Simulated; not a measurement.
**C2H5NSi: geometry relaxation (part 2 of 2)**

C2H5NSi; RKS PBE-D4/def2-SVP.

Geometry of the input (Å):
```
N  -1.0760  1.0737  -1.8991
Si -0.3484  0.3935  -0.6592
C  0.8872  0.0681  0.6324
C  -0.3904  -0.9103  0.5832
H  -0.6531  1.8761  -2.3491
H  -0.7815  -1.8774  0.3947
H  0.9564  0.6925  1.5194
H  -0.1666  -1.9425  0.3266
H  -1.0478  -0.8478  1.4465
```

Trajectory as extended XYZ, continued:
```
9
Properties=species:S:1:pos:R:3:forces:R:3 step=6 energy=-11504.50216
N    -1.0804    0.9222   -2.0531    0.2734   0.1885   0.1073
Si   -0.1936    0.6335   -0.7101    0.1954   0.7829  -0.5996
C     0.7057    0.1303    0.6225   -0.2278  -0.3063   0.5513
C    -0.4314   -0.8749    0.7467   -0.3699  -4.5496  -0.6115
H    -0.8871    1.9068   -2.3493   -0.2375  -0.4017   0.0032
H    -0.6712   -1.6969   -0.1637   -0.1887   2.3984   0.5398
H     1.3117    0.3214    1.5193    0.1046   0.2545  -0.3848
H    -0.0336   -1.9907    0.9695    0.1127   1.3658   0.7363
H    -1.3402   -0.8258    1.4137    0.3378   0.2675  -0.3420
9
Properties=species:S:1:pos:R:3:forces:R:3 step=7 energy=-11505.17447
N    -1.0711    0.9016   -2.0575    0.4916  -0.1859   0.4435
Si   -0.1570    0.6823   -0.7150    0.2414   0.5879  -0.4239
C     0.6558    0.1223    0.6605   -0.4176  -0.5362   0.1445
C    -0.3897   -0.9831    0.8013   -1.7210  -2.0949  -1.8396
H    -0.9204    1.8775   -2.3621   -0.2631   0.0834  -0.2204
H    -0.7029   -1.5483   -0.2860    0.1131   1.8351   1.7099
H     1.3449    0.3064    1.4871    0.1335   0.3753  -0.1523
H    -0.0202   -1.9878    1.0752    0.6857  -0.1212   0.7254
H    -1.3596   -0.8451    1.3919    0.7364   0.0565  -0.3870
9
Properties=species:S:1:pos:R:3:forces:R:3 step=8 energy=-11505.77619
N    -0.9815    0.9300   -2.0728    0.3683  -0.0558   0.0746
Si   -0.1339    0.7853   -0.7004    0.1775   0.6133  -0.3671
C     0.5564    0.0912    0.6719   -0.7493  -0.6554  -0.3753
C    -0.4225   -1.0771    0.8096   -0.7427  -0.8463  -1.0328
H    -0.8870    1.8723   -2.4667   -0.3709   0.1768  -0.3184
H    -0.8539   -1.4388   -0.2191    0.1736   0.7365   1.0936
H     1.2862    0.3368    1.4153    0.5820   0.3256   0.5712
H     0.1074   -2.0110    1.0504    0.3263  -0.2834   0.4118
H    -1.2914   -0.9628    1.5071    0.2352  -0.0111  -0.0576
9
Properties=species:S:1:pos:R:3:forces:R:3 step=9 energy=-11506.11010
N    -0.8251    0.9833   -2.1700    0.3259   1.1751  -0.8136
Si   -0.0837    0.9259   -0.7388    0.5839  -0.3952   1.4722
C     0.4822    0.0279    0.6700   -0.8909   0.0474  -1.6638
C    -0.4469   -1.1893    0.8339    0.5147   0.5552   0.5911
H    -0.9842    1.9444   -2.5723   -0.2822  -0.9935   0.2934
H    -0.9570   -1.3971   -0.1200   -0.1686  -0.3679  -0.1399
H     1.2395    0.3428    1.3847    0.1716   0.0994   0.2324
H     0.1925   -2.0675    1.1054   -0.3128   0.0805  -0.1083
H    -1.2374   -1.0445    1.6025    0.0584  -0.2011   0.1364
9
Properties=species:S:1:pos:R:3:forces:R:3 step=10 energy=-11506.35985
N    -0.6858    1.0911   -2.2473    0.2911   1.0439  -0.5524
Si   -0.0821    1.0115   -0.7461   -0.1313  -0.2689   0.5570
C     0.4178    0.0002    0.5822   -0.3934  -0.4500  -0.6301
C    -0.4471   -1.2400    0.8721    0.3084   0.6963   0.2420
H    -1.0080    2.0218   -2.6124   -0.0585  -0.8615   0.2962
H    -1.0316   -1.5478   -0.0121    0.0407  -0.1814  -0.1381
H     1.1654    0.3424    1.3068    0.1067   0.0362   0.0822
H     0.2381   -2.0713    1.1689   -0.2039   0.0805  -0.0891
H    -1.1867   -1.0821    1.6834    0.0401  -0.0950   0.2323
9
Properties=species:S:1:pos:R:3:forces:R:3 step=11 energy=-11506.53528
N    -0.5050    1.1631   -2.2931    0.0167   0.5852   0.1869
Si   -0.1881    1.0552   -0.6888   -0.1472   0.0333  -0.4669
C     0.4249   -0.0299    0.5343   -0.3965  -0.3634  -0.0728
C    -0.4530   -1.2326    0.8858    0.3381   0.1989  -0.0123
H    -1.0696    1.9752   -2.6316    0.2189  -0.5083   0.2485
H    -1.0715   -1.5625    0.0265    0.0540  -0.0375  -0.0318
H     1.1557    0.3276    1.2802   -0.0400   0.0125  -0.0140
H     0.2390   -2.0699    1.1434   -0.1545   0.0228   0.0054
H    -1.1525   -1.1004    1.7386    0.1105   0.0565   0.1571
9
Properties=species:S:1:pos:R:3:forces:R:3 step=12 energy=-11506.57445
N    -0.3762    1.3085   -2.3408   -0.1477   0.2756  -0.4145
Si   -0.2222    1.0972   -0.7424   -0.2186  -0.6086   0.4783
C     0.3342   -0.0841    0.4455    0.1504   0.1942   0.1773
C    -0.4364   -1.2857    0.9376   -0.3553   0.1446  -0.4672
H    -1.0373    2.0291   -2.6838    0.2524  -0.0913   0.1056
H    -1.1293   -1.6454    0.1496   -0.0384  -0.1650   0.1141
H     1.0052    0.3399    1.2122    0.2265   0.1651  -0.0133
H     0.2761   -2.1121    1.1558    0.0584   0.0510  -0.0043
H    -1.0341   -1.1216    1.8618    0.0723   0.0344   0.0239
9
Properties=species:S:1:pos:R:3:forces:R:3 step=13 energy=-11506.62026
N    -0.3556    1.3232   -2.3488   -0.1503   0.2346   0.0290
Si   -0.2805    1.0440   -0.7435   -0.0594  -0.1675  -0.1566
C     0.3423   -0.0825    0.4491   -0.0365   0.0641   0.0878
C    -0.4422   -1.2824    0.9232   -0.1541  -0.0288  -0.0826
H    -1.0170    2.0551   -2.6712    0.2134  -0.1567   0.0983
H    -1.1445   -1.6923    0.1615    0.0874   0.1478   0.1136
H     1.0173    0.3633    1.2087    0.0104   0.0015  -0.1131
H     0.2718   -2.0998    1.1551    0.1330  -0.0645   0.0281
H    -1.0118   -1.1027    1.8614   -0.0437  -0.0306  -0.0044
9
Properties=species:S:1:pos:R:3:forces:R:3 step=14 energy=-11506.59842 accepted=F
N    -0.2823    1.4322   -2.3843   -0.1299  -0.0672   0.0692
Si   -0.3846    0.9734   -0.8240    0.1670  -0.0426   0.1538
C     0.2008   -0.0593    0.4465    0.2487  -0.3857  -0.1868
C    -0.4589   -1.3089    0.9766    0.0767   0.1237   0.1609
H    -0.9393    2.1741   -2.6677    0.0310   0.0976  -0.0484
H    -1.1208   -1.8114    0.2485   -0.1102   0.0189  -0.0833
H     1.0578    0.3115    1.0456   -0.2644   0.2800  -0.0242
H     0.3443   -2.0323    1.2384    0.0006  -0.0311  -0.0223
H    -1.0371   -1.1533    1.9158   -0.0194   0.0064  -0.0189
9
Properties=species:S:1:pos:R:3:forces:R:3 step=15 energy=-11506.64138
N    -0.3269    1.3647   -2.3682   -0.0617   0.0460   0.2049
Si   -0.3367    0.9896   -0.7784    0.0322   0.0401  -0.2642
C     0.2995   -0.0888    0.4397   -0.0211  -0.0240   0.0443
C    -0.4415   -1.2989    0.9497   -0.0379  -0.0028  -0.0030
H    -0.9716    2.1151   -2.6672    0.0654  -0.0503   0.0208
H    -1.1470   -1.7151    0.2016    0.0134  -0.0097   0.0412
H     1.0105    0.3784    1.1497   -0.0194   0.0390  -0.0435
H     0.3028   -2.0940    1.1770    0.0101  -0.0299   0.0030
H    -1.0091   -1.1252    1.8915    0.0190  -0.0084  -0.0034
9
Properties=species:S:1:pos:R:3:forces:R:3 step=16 energy=-11506.64782
N    -0.2928    1.4187   -2.3901   -0.0020  -0.0851   0.2598
Si   -0.3749    0.9608   -0.8241    0.0460   0.0486  -0.2123
C     0.2470   -0.1020    0.4117   -0.0766  -0.1649   0.0047
C    -0.4422   -1.3223    0.9749   -0.0123   0.0615   0.0345
H    -0.9171    2.1890   -2.6706   -0.0243   0.0332  -0.0259
H    -1.1633   -1.7837    0.2695    0.0273   0.0351   0.0194
H     0.9672    0.3965    1.0883    0.0097   0.0672   0.0126
H     0.3320   -2.0906    1.1990    0.0065  -0.0029  -0.0228
H    -0.9759   -1.1405    1.9369    0.0257   0.0073  -0.0702
9
Properties=species:S:1:pos:R:3:forces:R:3 step=17 energy=-11506.64953
N    -0.2830    1.4253   -2.3852   -0.0270  -0.0547   0.1561
Si   -0.3765    0.9537   -0.8270    0.0336   0.0298  -0.1424
C     0.2463   -0.1086    0.4086   -0.0264  -0.0443   0.0089
C    -0.4405   -1.3238    0.9767   -0.0081   0.0078   0.0120
H    -0.9181    2.1854   -2.6706    0.0015   0.0263  -0.0195
H    -1.1686   -1.7775    0.2749    0.0102  -0.0009   0.0114
H     0.9549    0.4054    1.0872    0.0128   0.0395   0.0111
H     0.3332   -2.0962    1.1907   -0.0177   0.0020  -0.0057
H    -0.9677   -1.1380    1.9401    0.0212  -0.0054  -0.0320
9
Properties=species:S:1:pos:R:3:forces:R:3 step=18 energy=-11506.64949 accepted=F
N    -0.2930    1.4135   -2.3875   -0.0224   0.1026  -0.0323
Si   -0.3813    0.9470   -0.8330    0.0260  -0.0348   0.0483
C     0.2398   -0.1118    0.4069    0.0078   0.0456  -0.0184
C    -0.4382   -1.3267    0.9799   -0.0045  -0.0192   0.0052
H    -0.8950    2.2040   -2.6676    0.0131  -0.0662  -0.0149
H    -1.1719   -1.7785    0.2845   -0.0120  -0.0196  -0.0080
H     0.9391    0.4209    1.0830    0.0092  -0.0100  -0.0066
H     0.3368   -2.1010    1.1832   -0.0160   0.0103   0.0043
H    -0.9564   -1.1414    1.9461   -0.0012  -0.0087   0.0225
9
Properties=species:S:1:pos:R:3:forces:R:3 step=19 energy=-11506.65021
N    -0.2881    1.4276   -2.3847   -0.0287   0.0115   0.0476
Si   -0.3775    0.9464   -0.8327    0.0405  -0.0059  -0.0047
C     0.2453   -0.1115    0.4097   -0.0214   0.0379  -0.0651
C    -0.4393   -1.3260    0.9787   -0.0067  -0.0072   0.0237
H    -0.9108    2.1969   -2.6766    0.0254  -0.0393   0.0174
H    -1.1697   -1.7804    0.2806    0.0003  -0.0011  -0.0049
H     0.9501    0.4116    1.0871   -0.0080   0.0120  -0.0098
H     0.3329   -2.0999    1.1909   -0.0028  -0.0021  -0.0029
H    -0.9630   -1.1388    1.9425    0.0014  -0.0059  -0.0012
9
Properties=species:S:1:pos:R:3:forces:R:3 step=20 energy=-11506.64987 accepted=F
N    -0.2940    1.4280   -2.3826   -0.0015  -0.0094   0.0714
Si   -0.3699    0.9470   -0.8299   -0.0206   0.0335  -0.1156
C     0.2505   -0.1189    0.4036   -0.0248   0.0550   0.0181
C    -0.4393   -1.3269    0.9802    0.0068  -0.0299  -0.0140
H    -0.9104    2.2007   -2.6766    0.0142  -0.0297   0.0270
H    -1.1671   -1.7824    0.2798    0.0013  -0.0093   0.0071
H     0.9449    0.4160    1.0822    0.0282  -0.0155   0.0089
H     0.3315   -2.1009    1.1974   -0.0089  -0.0075  -0.0010
H    -0.9664   -1.1367    1.9413    0.0052   0.0127  -0.0020
9
Properties=species:S:1:pos:R:3:forces:R:3 step=21 energy=-11506.65049
N    -0.2875    1.4273   -2.3824   -0.0164   0.0189  -0.0123
Si   -0.3750    0.9484   -0.8316    0.0109  -0.0208   0.0197
C     0.2443   -0.1119    0.4077   -0.0068   0.0197  -0.0151
C    -0.4397   -1.3262    0.9792    0.0011  -0.0067   0.0025
H    -0.9101    2.1952   -2.6756    0.0144  -0.0145   0.0054
H    -1.1699   -1.7812    0.2812   -0.0025   0.0020  -0.0010
H     0.9481    0.4148    1.0833   -0.0020  -0.0020   0.0018
H     0.3322   -2.1007    1.1903    0.0019   0.0018  -0.0017
H    -0.9625   -1.1398    1.9434   -0.0006   0.0017   0.0007
```

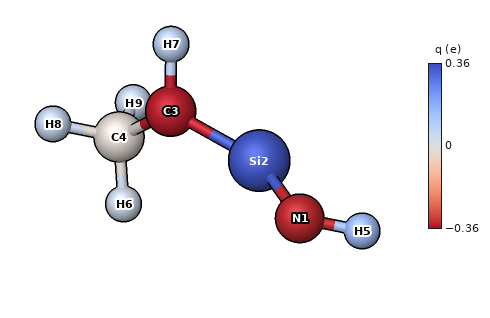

Mulliken charges, as the colour of each atom (ball-and-stick view, seen at a tilt; atoms are numbered from 1 in the order of the input). By element: N −0.33, Si +0.34, C −0.34 to −0.02 and H +0.04 to +0.14 e.

Results in brief:

```csv
quantity,value
outcome,converged
total energy,−11506.6505 eV
mean-field energy,−11506.4840 eV
dispersion energy,−0.1665 eV
SCF solution under orbital rotations,stable
largest force (length of the vector) at the end,0.031 eV/Å
dipole moment,1.96 D
wall time,24 s (CPU time 45 s)
peak memory,0.12 GiB
```

Hardware: 2 threads of Arm Neoverse V2. The host was shared with other jobs. The program was a development build.
